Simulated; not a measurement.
## Electron scattering at the Σ11 (113) boundary in fcc Pt with Zr (substitutional)

Aim: the relaxed structure and the specific resistance of the Σ11 (113) boundary in fcc Pt with Zr (substitutional).

Method: plane-wave DFT, PBE, PAW files; relaxation of a bicrystal slab with its lowest layers held; PAW set soft_1, in the first sound run; inputs show where later runs differ.

## 1. The starting structure

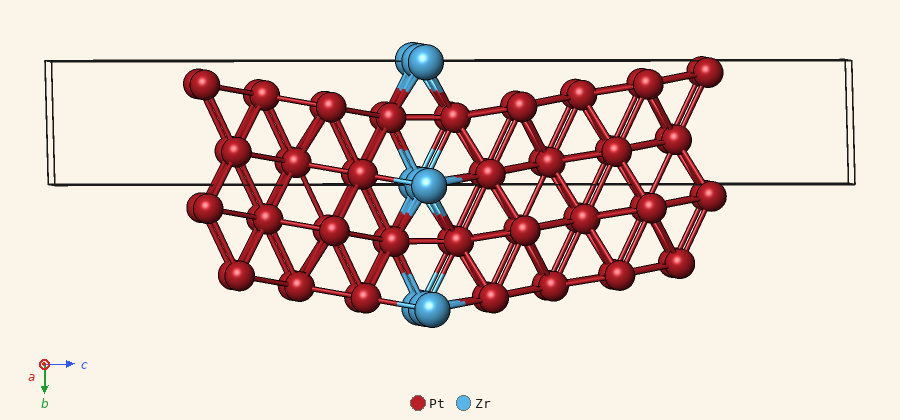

The starting structure, seen from the side, with the c axis across the page (platinum red, zirconium blue). 2×2×1 cells are drawn. Some periodic images of atoms are drawn too.

The cell holds 17 atoms: 16 Pt and 1 Zr. Cell: a = 2.773 Å, b = 4.803 Å, c = 29.969 Å, α = 90.0°, β = 90.0°, γ = 73.2°. It derives from Pt. built on the (1 1 3) plane; 1 overlapping atoms removed and the grains opened by 0.05 Å. Vacuum lies along c.

## 2. Relaxing the bicrystal

The boundary is built by mirroring the lower grain in the boundary plane and removing any atoms that overlap; then the Zr is put in at the boundary. A thin bicrystal slab is relaxed first, with the lowest layers held and the upper grain free to shift and open.

Input file input.yaml:

```yaml
crystal:
  lattice:
    - [2.7731313745, 0.0, 0.0]
    - [1.3865656872, 4.5987181317, 0.0]
    - [0.0, 0.0, 29.9694750592]
  atoms:
    - { symbol: Pt, position: [0.909090909, 0.1818181818, 0.1668364224] }
    - { symbol: Pt, position: [0.6363636363, 0.7272727273, 0.2062921416] }
    - { symbol: Pt, position: [0.3636363636, 0.2727272727, 0.2457478607] }
    - { symbol: Pt, position: [0.0909090909, 0.8181818182, 0.2852035799] }
    - { symbol: Pt, position: [0.8181818182, 0.3636363636, 0.324659299] }
    - { symbol: Pt, position: [0.5454545454, 0.9090909091, 0.3641150182] }
    - { symbol: Pt, position: [0.2727272727, 0.4545454545, 0.4035707373] }
    - { symbol: Zr, position: [0.0, 0.0, 0.4430264565] }
    - { symbol: Pt, position: [0.2727272727, 0.4545454545, 0.4841505399] }
    - { symbol: Pt, position: [0.5454545454, 0.9090909091, 0.523606259] }
    - { symbol: Pt, position: [0.8181818182, 0.3636363636, 0.5630619782] }
    - { symbol: Pt, position: [0.0909090909, 0.8181818182, 0.6025176973] }
    - { symbol: Pt, position: [0.3636363636, 0.2727272727, 0.6419734165] }
    - { symbol: Pt, position: [0.6363636363, 0.7272727273, 0.6814291357] }
    - { symbol: Pt, position: [0.909090909, 0.1818181818, 0.7208848548] }
    - { symbol: Pt, position: [0.1818181817, 0.6363636364, 0.760340574] }
    - { symbol: Pt, position: [0.4545454545, 0.0909090909, 0.7997962931] }
kpoints:
  mp_grid: { grid: [9, 9, 1] }
hamiltonian:
  xc: pbe
  pseudopotentials: { kind: paw, paw: { folder: soft_1 } }
scf:
  occupations: { method: fermi_dirac, width: 0.1 }
relax:
  f_tol: 0.03
  max_steps: 80
  constraints: [{ sites: [0, 1, 2] }]
```

Command:

```bash
$ dft run input.yaml --threads 4 --pin off --max-ram 15360MiB --backend cpu --events-out ev --progress --plain --runs-dir out
```

Numbers of over 12 decimals in the logs are rounded to 6 here.

Output:

```text
Engine: dft, aarch64-unknown-linux-gnu
Pseudopotentials: kind: paw
Pseudopotential: Pt, paw, valence charge 18, recommended cutoff 420 eV (normal), soft_1/Pt.paw
Pseudopotential: Zr, paw, valence charge 12, recommended cutoff 420 eV (normal), soft_1/Zr.paw
Functional definition: PBE
  parameter kappa = 0.804
  parameter beta = 0.066725
  exchange = pbe_x(kappa = kappa, mu = beta*pi^2/3)
  correlation = pbe_c(beta = beta)
Crystal: 17 atoms, lattice volume = 382.196 Å³
Basis set: ecut = 420 eV, 7451 PW (Γ), exchange–correlation on 40×72×432 points (8 copies of the dense FFT grid, shifted against one another)
Bands: 180, of which v1, the nominal top of the filled ones, is band 150 counted from 1 (149 counted from 0)
Symmetry: 2 space group operations
Space group: Cm (ITA 8), of the structure as read, at distance tolerance 7.3e-5 Å
k-points: 25 of 81 (time reversal used)
Non-local potential: Pt, projectors of the file, l = 0: 3, l = 1: 2, l = 2: 2, l = 3: 1
Non-local potential: Zr, projectors of the file, l = 0: 3, l = 1: 2, l = 2: 2, l = 3: 1
PAW form: soft (Blöchl's): semilocal exchange-correlation on the pseudo side does not see the compensation charge
PAW one-centre angular grid: Pt, 590 points (default); XC on 64 Gauss nodes
PAW one-centre angular grid: Zr, 590 points (default); XC on 64 Gauss nodes
Initial density: superposition of atomic densities (neutral atoms: chi_scale 0, normalization atom)
Initial wavefunctions: pseudopotential atomic-orbital guess
Functional: x = pbe(κ = 0.804, μ = 0.219515), c = pbe(β = 0.066725)
SCF iter   1: F=—  HF=-204588.548525 eV  |F-HF|=—  |Δ(HF+E_count)|=         —  Δρ=9.19e-2  dr2=1.77e2  ethr=3.10e-3  ⟨swp⟩=6.0  Hψ=16281  notcnv=0  defer=101
preconditioner: auto → LDOS  [metal: Δε(μ)=0.003 eV  Ē_g=7.382 eV  σ=0.100 eV  W_gap=0.01  n_scr=110 (ndim 8)  ℏωp=24.4 eV  f_vac=0.294  D(μ)=21.85/eV (n_scr^D=238)  β→1.0]
SCF iter   2: F=—  HF=-204585.812513 eV  |F-HF|=—  |Δ(HF+E_count)|=    2.74e0  Δρ=7.75e-2  dr2=4.55e1  ethr=3.10e-3  ⟨swp⟩=3.0  Hψ=11727  notcnv=0  defer=233
SCF iter   3: F=—  HF=-204578.560020 eV  |F-HF|=—  |Δ(HF+E_count)|=    7.25e0  Δρ=1.10e-2  dr2=1.15e0  ethr=3.10e-3  ⟨swp⟩=2.4  Hψ=8998  notcnv=0  defer=304
SCF iter   4: F=—  HF=-204578.376715 eV  |F-HF|=—  |Δ(HF+E_count)|=   1.83e-1  Δρ=4.02e-3  dr2=3.24e-1  ethr=3.83e-4  ⟨swp⟩=3.2  Hψ=9043  notcnv=0  defer=301
SCF iter   5: F=—  HF=-204578.357644 eV  |F-HF|=—  |Δ(HF+E_count)|=   1.91e-2  Δρ=2.06e-3  dr2=5.15e-2  ethr=1.08e-4  ⟨swp⟩=2.1  Hψ=6040  notcnv=0  defer=301
SCF iter   6: F=—  HF=-204578.353939 eV  |F-HF|=—  |Δ(HF+E_count)|=   3.71e-3  Δρ=8.18e-4  dr2=8.05e-3  ethr=1.72e-5  ⟨swp⟩=2.0  Hψ=5568  notcnv=0  defer=301
SCF iter   7: F=—  HF=-204578.354433 eV  |F-HF|=—  |Δ(HF+E_count)|=   4.94e-4  Δρ=3.65e-4  dr2=1.36e-3  ethr=2.68e-6  ⟨swp⟩=2.1  Hψ=6259  notcnv=0  defer=301
SCF iter   8: F=—  HF=-204578.354345 eV  |F-HF|=—  |Δ(HF+E_count)|=   8.80e-5  Δρ=1.90e-4  dr2=3.42e-4  ethr=4.52e-7  ⟨swp⟩=2.2  Hψ=6086  notcnv=0  defer=301
SCF iter   9: F=—  HF=-204578.354329 eV  |F-HF|=—  |Δ(HF+E_count)|=   1.53e-5  Δρ=6.76e-5  dr2=5.24e-5  ethr=1.14e-7  ⟨swp⟩=2.2  Hψ=6224  notcnv=0  defer=301
SCF iter  10: F=-204578.354315 eV  HF=-204578.354324 eV  |F-HF|=8.65e-6  |Δ(HF+E_count)|=   5.40e-6  Δρ=3.12e-5  dr2=1.02e-5  ethr=7.50e-9  ⟨swp⟩=4.9  Hψ=14574  notcnv=0
SCF 1 converged in 10 iterations: F = -204578.354315 eV  dr2 = 1.02e-5
  greatest PAW one-centre occupation: 1.000 electrons in one spin orbital (limit 2), on the Pt atom at site 6 (counted from 0), in its partial waves of l = 0
relax step   1: F+E_penalty+E_count = -204578.35431544 eV  Δ(F+E_penalty+E_count) = +0.000e0 eV  max|allowed force component| = 3.364e0 eV/Å  Δτ_max = 0.0000 Å  (10 SCF iters, dr2 threshold 2.25e-5 eV, accepted)
Initial density: handed on by an earlier stage of this run
Initial wavefunctions: those handed on with the density
iter 1 solved again at ethr=2.68e-4 eV; its pass at ethr=3.10e-3 eV (dr2=8.04e-1 eV) is discarded
SCF iter   1: F=—  HF=-204578.961115 eV  |F-HF|=—  |Δ(HF+E_count)|=         —  Δρ=1.30e-2  dr2=8.26e-1  ethr=2.68e-4  ⟨swp⟩=2.0  Hψ=16779  notcnv=0  defer=285
preconditioner: auto → LDOS  [metal: Δε(μ)=0.004 eV  Ē_g=8.315 eV  σ=0.100 eV  W_gap=0.01  n_scr=110 (ndim 8)  ℏωp=24.8 eV  f_vac=0.290  D(μ)=24.46/eV (n_scr^D=280)  β→1.0]
SCF iter   2: F=—  HF=-204578.920528 eV  |F-HF|=—  |Δ(HF+E_count)|=   4.06e-2  Δρ=4.63e-3  dr2=1.58e-1  ethr=2.68e-4  ⟨swp⟩=2.0  Hψ=7062  notcnv=0  defer=285
SCF iter   3: F=—  HF=-204578.887781 eV  |F-HF|=—  |Δ(HF+E_count)|=   3.27e-2  Δρ=1.85e-3  dr2=4.29e-2  ethr=5.26e-5  ⟨swp⟩=3.0  Hψ=8599  notcnv=0  defer=285
SCF iter   4: F=—  HF=-204578.880952 eV  |F-HF|=—  |Δ(HF+E_count)|=   6.83e-3  Δρ=6.83e-4  dr2=4.94e-3  ethr=1.43e-5  ⟨swp⟩=2.4  Hψ=6913  notcnv=0  defer=290
SCF iter   5: F=—  HF=-204578.880519 eV  |F-HF|=—  |Δ(HF+E_count)|=   4.33e-4  Δρ=3.02e-4  dr2=1.17e-3  ethr=1.65e-6  ⟨swp⟩=2.0  Hψ=6416  notcnv=0  defer=290
SCF iter   6: F=—  HF=-204578.880444 eV  |F-HF|=—  |Δ(HF+E_count)|=   7.45e-5  Δρ=1.36e-4  dr2=2.05e-4  ethr=3.90e-7  ⟨swp⟩=2.2  Hψ=6231  notcnv=0  defer=290
SCF iter   7: F=-204578.880401 eV  HF=-204578.880429 eV  |F-HF|=2.76e-5  |Δ(HF+E_count)|=   1.51e-5  Δρ=5.59e-5  dr2=3.10e-5  ethr=3.33e-8  ⟨swp⟩=3.1  Hψ=16468  notcnv=0
SCF 2 converged in 7 iterations: F = -204578.880401 eV  dr2 = 3.10e-5
  greatest PAW one-centre occupation: 1.000 electrons in one spin orbital (limit 2), on the Pt atom at site 8 (counted from 0), in its partial waves of l = 0
relax step   2: F+E_penalty+E_count = -204578.88040138 eV  Δ(F+E_penalty+E_count) = -5.261e-1 eV  max|allowed force component| = 7.000e-1 eV/Å  Δτ_max = 0.1910 Å  (7 SCF iters, dr2 threshold 1.00e-4 eV, accepted)
iter 1 solved again at ethr=2.62e-4 eV; its pass at ethr=3.10e-3 eV (dr2=7.85e-1 eV) is discarded
SCF iter   1: F=—  HF=-204579.264289 eV  |F-HF|=—  |Δ(HF+E_count)|=         —  Δρ=1.52e-2  dr2=7.89e-1  ethr=2.62e-4  ⟨swp⟩=1.5  Hψ=17648  notcnv=0  defer=263
preconditioner: auto → LDOS  [metal: Δε(μ)=0.001 eV  Ē_g=8.226 eV  σ=0.100 eV  W_gap=0.00  n_scr=110 (ndim 8)  ℏωp=24.8 eV  f_vac=0.284  D(μ)=24.36/eV (n_scr^D=280)  β→1.0]
SCF iter   2: F=—  HF=-204579.212209 eV  |F-HF|=—  |Δ(HF+E_count)|=   5.21e-2  Δρ=6.37e-3  dr2=3.62e-1  ethr=2.62e-4  ⟨swp⟩=2.1  Hψ=7752  notcnv=0  defer=263
SCF iter   3: F=—  HF=-204579.139432 eV  |F-HF|=—  |Δ(HF+E_count)|=   7.28e-2  Δρ=2.19e-3  dr2=3.93e-2  ethr=1.21e-4  ⟨swp⟩=2.6  Hψ=7382  notcnv=0  defer=263
SCF iter   4: F=—  HF=-204579.133653 eV  |F-HF|=—  |Δ(HF+E_count)|=   5.78e-3  Δρ=7.36e-4  dr2=1.00e-2  ethr=1.31e-5  ⟨swp⟩=3.0  Hψ=7813  notcnv=0  defer=263
SCF iter   5: F=—  HF=-204579.133589 eV  |F-HF|=—  |Δ(HF+E_count)|=   6.45e-5  Δρ=3.16e-4  dr2=1.35e-3  ethr=3.35e-6  ⟨swp⟩=2.0  Hψ=6226  notcnv=0  defer=279
SCF iter   6: F=—  HF=-204579.133529 eV  |F-HF|=—  |Δ(HF+E_count)|=   5.95e-5  Δρ=1.47e-4  dr2=1.93e-4  ethr=4.50e-7  ⟨swp⟩=2.1  Hψ=6157  notcnv=0  defer=282
SCF iter   7: F=—  HF=-204579.133515 eV  |F-HF|=—  |Δ(HF+E_count)|=   1.43e-5  Δρ=7.06e-5  dr2=5.16e-5  ethr=6.43e-8  ⟨swp⟩=2.0  Hψ=6310  notcnv=0  defer=282
SCF iter   8: F=-204579.133499 eV  HF=-204579.133512 eV  |F-HF|=1.27e-5  |Δ(HF+E_count)|=   2.63e-6  Δρ=3.49e-5  dr2=1.37e-5  ethr=1.02e-8  ⟨swp⟩=4.3  Hψ=12827  notcnv=0
SCF 3 converged in 8 iterations: F = -204579.133499 eV  dr2 = 1.37e-5
relax step   3: F+E_penalty+E_count = -204579.13349939 eV  Δ(F+E_penalty+E_count) = -2.531e-1 eV  max|allowed force component| = 2.141e-1 eV/Å  Δτ_max = 0.1949 Å  (8 SCF iters, dr2 threshold 3.06e-5 eV, accepted)
[...]
relax step   4: F+E_penalty+E_count = -204579.27668981 eV  Δ(F+E_penalty+E_count) = -1.432e-1 eV  max|allowed force component| = 1.010e-1 eV/Å  Δτ_max = 0.1929 Å  (9 SCF iters, dr2 threshold 2.86e-6 eV, accepted)
[...]
relax step   5: F+E_penalty+E_count = -204579.36018052 eV  Δ(F+E_penalty+E_count) = -8.349e-2 eV  max|allowed force component| = 5.117e-2 eV/Å  Δτ_max = 0.1945 Å  (10 SCF iters, dr2 threshold 9.53e-7 eV, accepted)
SCF iter   1: F=—  HF=-204579.529755 eV  |F-HF|=—  |Δ(HF+E_count)|=         —  Δρ=1.53e-2  dr2=8.12e-1  ethr=3.04e-3  ⟨swp⟩=5.5  Hψ=11845  notcnv=0  defer=272
preconditioner: auto → LDOS  [metal: Δε(μ)=0.007 eV  Ē_g=8.036 eV  σ=0.100 eV  W_gap=0.02  n_scr=110 (ndim 8)  ℏωp=24.8 eV  f_vac=0.266  D(μ)=24.48/eV (n_scr^D=280)  β→1.0]
SCF iter   2: F=—  HF=-204579.472836 eV  |F-HF|=—  |Δ(HF+E_count)|=   5.69e-2  Δρ=6.82e-3  dr2=3.71e-1  ethr=2.71e-4  ⟨swp⟩=2.4  Hψ=8736  notcnv=0  defer=292
SCF iter   3: F=—  HF=-204579.390963 eV  |F-HF|=—  |Δ(HF+E_count)|=   8.19e-2  Δρ=2.20e-3  dr2=4.73e-2  ethr=1.24e-4  ⟨swp⟩=2.4  Hψ=7625  notcnv=0  defer=292
SCF iter   4: F=—  HF=-204579.384119 eV  |F-HF|=—  |Δ(HF+E_count)|=   6.84e-3  Δρ=7.58e-4  dr2=9.59e-3  ethr=1.58e-5  ⟨swp⟩=3.0  Hψ=7785  notcnv=0  defer=292
SCF iter   5: F=—  HF=-204579.383266 eV  |F-HF|=—  |Δ(HF+E_count)|=   8.53e-4  Δρ=3.17e-4  dr2=1.37e-3  ethr=3.20e-6  ⟨swp⟩=2.2  Hψ=6112  notcnv=0  defer=292
SCF iter   6: F=—  HF=-204579.383217 eV  |F-HF|=—  |Δ(HF+E_count)|=   4.85e-5  Δρ=1.35e-4  dr2=1.71e-4  ethr=4.57e-7  ⟨swp⟩=1.9  Hψ=5214  notcnv=0  defer=292
SCF iter   7: F=—  HF=-204579.383199 eV  |F-HF|=—  |Δ(HF+E_count)|=   1.84e-5  Δρ=6.47e-5  dr2=4.58e-5  ethr=5.69e-8  ⟨swp⟩=2.0  Hψ=6293  notcnv=0  defer=292
SCF iter   8: F=—  HF=-204579.384056 eV  |F-HF|=—  |Δ(HF+E_count)|=   8.58e-4  Δρ=3.08e-5  dr2=1.03e-5  ethr=1.53e-8  ⟨swp⟩=1.9  Hψ=5818  notcnv=0  defer=287
SCF iter   9: F=—  HF=-204579.384056 eV  |F-HF|=—  |Δ(HF+E_count)|=   9.27e-7  Δρ=1.19e-5  dr2=1.72e-6  ethr=3.43e-9  ⟨swp⟩=2.0  Hψ=6196  notcnv=0  defer=287
SCF iter  10: F=—  HF=-204579.384055 eV  |F-HF|=—  |Δ(HF+E_count)|=   1.30e-7  Δρ=4.73e-6  dr2=2.23e-7  ethr=5.75e-10  ⟨swp⟩=2.1  Hψ=6299  notcnv=0  defer=287
SCF iter  11: F=-204579.384055 eV  HF=-204579.384055 eV  |F-HF|=4.72e-8  |Δ(HF+E_count)|=   1.45e-8  Δρ=2.21e-6  dr2=5.64e-8  ethr=3.33e-11  ⟨swp⟩=4.4  Hψ=14804  notcnv=0
SCF 6 converged in 11 iterations: F = -204579.384055 eV  dr2 = 5.64e-8
relax step   6: F+E_penalty+E_count = -204579.38405538 eV  Δ(F+E_penalty+E_count) = -2.387e-2 eV  max|allowed force component| = 2.867e-2 eV/Å  Δτ_max = 0.1845 Å  (11 SCF iters, accepted)
SCF converged after 11 iterations
Free energy (F): -204579.384055 eV
Harris-Foulkes:  -204579.384055 eV  (|F-HF|=4.72e-8)
Internal energy: -204578.593944 eV  (E = F + TS)
E sigma→0 (E₀):  -204578.988999 eV
Entropy (-TS):   -0.790112 eV (-46.477 meV/atom)
Fermi energy:    13.801787 eV
--- Per-component energies (eV) ---
  E_band       = -4834.494746
  E_kinetic    = 9858.884410
  E_local      = -286016.539837  (includes V_loc(G=0)·N_el)
  E_nonlocal   = 3334.982819
  E_hartree    = 138840.570546
  E_xc         = -3867.017393
  E_vxc        = -4517.855428  (∫ρ·V_xc dr)
  E_paw        = -154705.240064  (= ΣΔE_a)
  E_vpaw       = -5175.166801  (= ΣTr[D̂ρ^β])
  E_aug_tail   = 0.018048  (compensation charges beyond the density's cutoff)
  E_ewald      = 87975.747528
  E_smearing   = -0.790112  (= −TS)
  E_closure    = -0.000000  (closes the sum)
  Σ components = -204579.384055   (vs F -204579.384055, Δ=0.00e0)
--- Forces (eV/Å), atoms counted from 1 ---
  atom   1  Pt     0.00000000    -0.01639953     0.43890899
  atom   2  Pt     0.00000000    -0.17373375    -0.72251481
  atom   3  Pt    -0.00000000     0.20170842     0.27703686
  atom   4  Pt     0.00000000    -0.00409849     0.02866876
  atom   5  Pt    -0.00000000     0.00428541     0.01886966
  atom   6  Pt    -0.00000000     0.00045645    -0.01809325
  atom   7  Pt     0.00000000    -0.00184025     0.01113496
  atom   8  Zr     0.00000000    -0.01238695    -0.00346190
  atom   9  Pt     0.00000000    -0.00749897    -0.02472412
  atom  10  Pt    -0.00000000     0.00730094    -0.00328530
  atom  11  Pt    -0.00000000     0.00142455     0.00471381
  atom  12  Pt     0.00000000    -0.00153281     0.00482086
  atom  13  Pt     0.00000000    -0.00227130    -0.00580676
  atom  14  Pt     0.00000000    -0.00315882     0.00643995
  atom  15  Pt    -0.00000000     0.01640041    -0.00047352
  atom  16  Pt     0.00000000    -0.01371625     0.00892995
  atom  17  Pt    -0.00000000     0.00506645    -0.02125841
  max |Σ_I F_I| component: 9.43e-5 eV/Å
--- Relaxed structure (6 steps of the walk, 6 accepted, 0 SCFs on fresh bases) ---
  F+E_penalty+E_count = -204579.38405538 eV   max|allowed force component| = 2.867e-2 eV/Å
  atoms:
    - { symbol: Pt, position: [0.9090909091, 0.181818, 0.166836] }
    - { symbol: Pt, position: [0.63636363635, 0.727273, 0.206292] }
    - { symbol: Pt, position: [0.363636, 0.272727, 0.245748] }
    - { symbol: Pt, position: [0.088930, 0.822140, 0.287950] }
    - { symbol: Pt, position: [0.816964, 0.366072, 0.327959] }
    - { symbol: Pt, position: [0.544298, 0.911405, 0.371030] }
    - { symbol: Pt, position: [0.273466, 0.453069, 0.410202] }
    - { symbol: Zr, position: [0.00483546, -0.00967091, 0.456115] }
    - { symbol: Pt, position: [0.273014, 0.453972, 0.501726] }
    - { symbol: Pt, position: [0.544125, 0.911750, 0.541428] }
    - { symbol: Pt, position: [0.815925, 0.368150, 0.583630] }
    - { symbol: Pt, position: [0.087692, 0.824616, 0.624835] }
    - { symbol: Pt, position: [0.359748, 0.280504, 0.665357] }
    - { symbol: Pt, position: [0.632602, 0.734796, 0.706832] }
    - { symbol: Pt, position: [0.905521, 0.188958, 0.746090] }
    - { symbol: Pt, position: [0.188995, 0.622010, 0.791683] }
    - { symbol: Pt, position: [0.460795, 0.078410, 0.823575] }
```

Run time: 6.6 min. Hardware: 4 threads of Arm Neoverse V1, shared host; peak memory 2.2 GiB.

Relaxation path:

| step | energy less that of the first step (eV) | largest force component (eV/Å) |
| --- | --- | --- |
| 1 | 0.0000 | 3.3635 |
| 2 | -0.5261 | 0.7000 |
| 3 | -0.7792 | 0.2141 |
| 4 | -0.9224 | 0.1010 |
| 5 | -1.0059 | 0.0512 |
| 6 | -1.0297 | 0.0287 |

The run keeps the 2 symmetry operations that it works with, so distortions that break them were not tested.

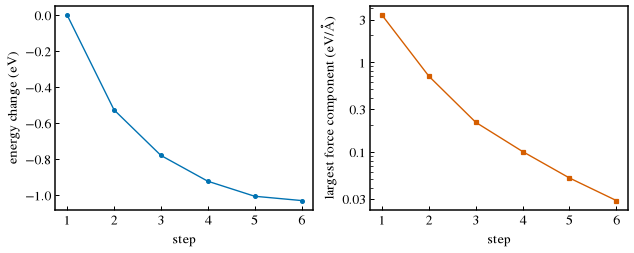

Energy and largest force along the relaxation.

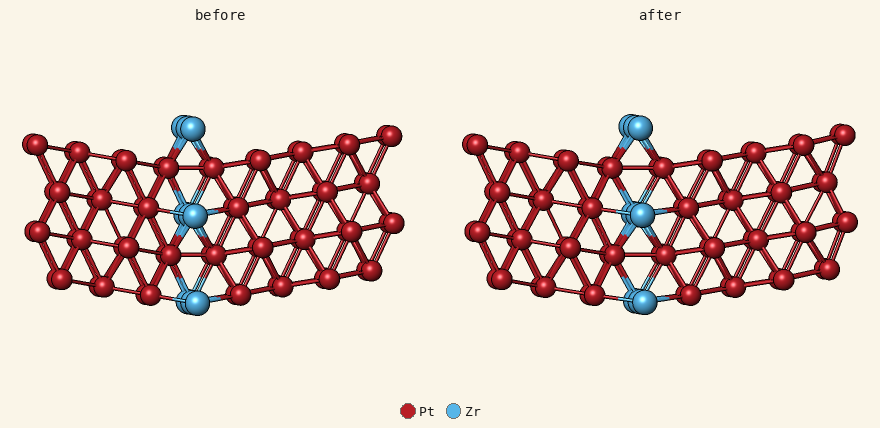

The structure before and after the relaxation, drawn at the same scale.

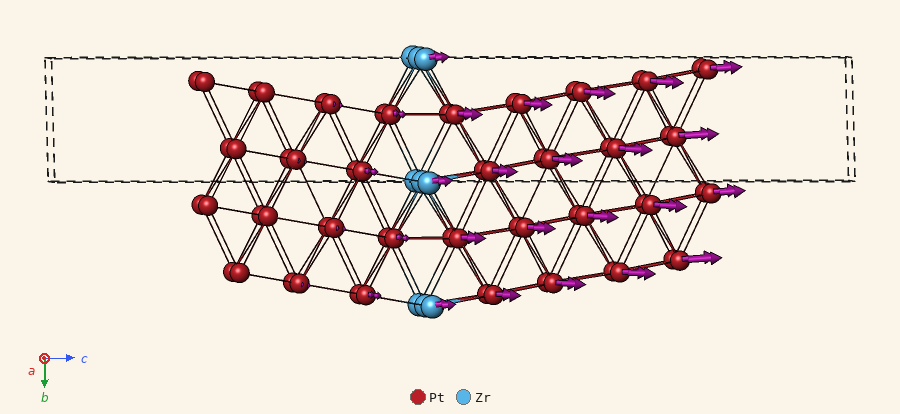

Displacements in the relaxation, exaggerated; the longest in the cell stands for 0.94 Å. 2×2×1 cells are drawn. Some periodic images of atoms are drawn too.

The atoms that moved most (Å):

| atom | dx | dy | dz | length |
| --- | --- | --- | --- | --- |
| Pt16 | 0.000 | -0.066 | 0.939 | 0.942 |
| Pt14 | 0.000 | 0.035 | 0.761 | 0.762 |
| Pt15 | 0.000 | 0.033 | 0.755 | 0.756 |
| Pt17 | 0.000 | -0.057 | 0.713 | 0.715 |
| Pt13 | 0.000 | 0.036 | 0.701 | 0.702 |
| Pt12 | 0.000 | 0.030 | 0.669 | 0.669 |
| Pt11 | 0.000 | 0.021 | 0.616 | 0.617 |
| Pt10 | 0.000 | 0.012 | 0.534 | 0.534 |

This step gave:

- free energy: -204579.3841 eV
- energy at zero smearing: -204578.9890 eV
- Fermi energy: 13.80 eV

The largest force component on a free atom ends at 0.029 eV/Å, under the tolerance of 0.03, after 6 steps.

[end of part 1 of 2]

[Logs are printed without paths, hosts, clocks, repeated set-up lines and the standing remarks that a program may print on its own settings, such as how far it seeks lower states.]

[Hosts, paths, dates, database ids (printed as entryN), source tags and the programs' standing remarks are cut or masked in the printed files.]
